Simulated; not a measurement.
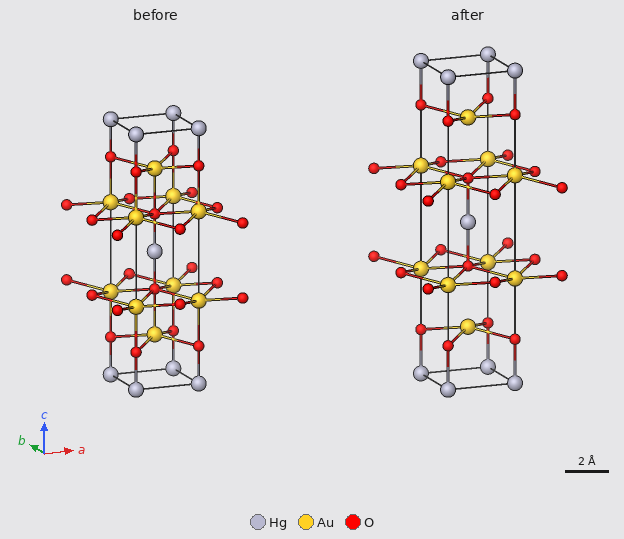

The structure of crystalline HgAu₂O₂ (a generated structure, set up in I4/mmm) (coarse preliminary run) before (left) and after (right) a relaxation, at one scale.

A ball-and-stick model of the conventional cell (2 times the calculation's cell), seen slightly off an axis. Lengths and directions refer to the drawn axes.

All numbers below come from DFT PBE, scalar-relativistic, plane waves, PAW.

The input:
```yaml
crystal:
  lattice:
    - [-1.5722818792, 1.5722818792, 6.1236241611]
    - [1.5722818792, -1.5722818792, 6.1236241611]
    - [1.5722818792, 1.5722818792, -6.1236241611]
  atoms:
    - { symbol: Hg, position: [0.0, 0.0, 0.0] }
    - { symbol: Au, position: [0.325, 0.325, 0.0] }
    - { symbol: Au, position: [0.675, 0.675, 0.0] }
    - { symbol: O, position: [0.147, 0.147, 0.0] }
    - { symbol: O, position: [0.853, 0.853, 0.0] }
basis:
  ecutwfc: 420
kpoints:
  mp_grid: { grid: [8, 8, 8] }
hamiltonian:
  xc: pbe
scf:
  occupations: { method: gaussian, width: 0.1 }
output:
  forces: true
  stress: true
  eigenvalues: true
relax:
  adjacent_minimum: "off"
  f_tol: 0.05
  max_steps: 80
  cell: { stress_tol: 0.5 }
```

**Describe what moved and what it gained.**

The largest moves relative to the cell, 0.15 Å, are those of Au2 and Au3. Au2 goes along +c. By element the largest moves are Au 0.15 Å, O 0.10 Å. Hg stays in place. Cell: a = b 3.145 → 3.362 Å (+6.9 %), c 12.247 → 14.994 Å (+22.4 %). Volume +39.9 %. Near-neighbour distances that change, for instance: Au2–O4 2.180 → 2.914 Å, Hg1–O4 1.800 → 2.109 Å, Au2–O5 2.250 → 2.405 Å. Bonds break: Au2–O4 (2.18 → 2.91 Å), Au3–O5 (2.18 → 2.91 Å). The space group stays I4/mmm (No. 139). Over 7 accepted moves (9 points after the start) the energy falls by 955 meV per atom. The largest force component goes from 3.5 to 0.043 eV/Å. Pressure: 79.59 GPa at the start and −0.13 GPa at the end. At 2 points the geometry stayed and the basis and grid were re-selected for the new cell (energy shift of 48.2 meV per atom at most each time).

Time and hardware: the PBE cell relaxation behind this (5 atoms in its input) needed 42 s (wall time) on one thread (processor not recorded). The program was a development build.
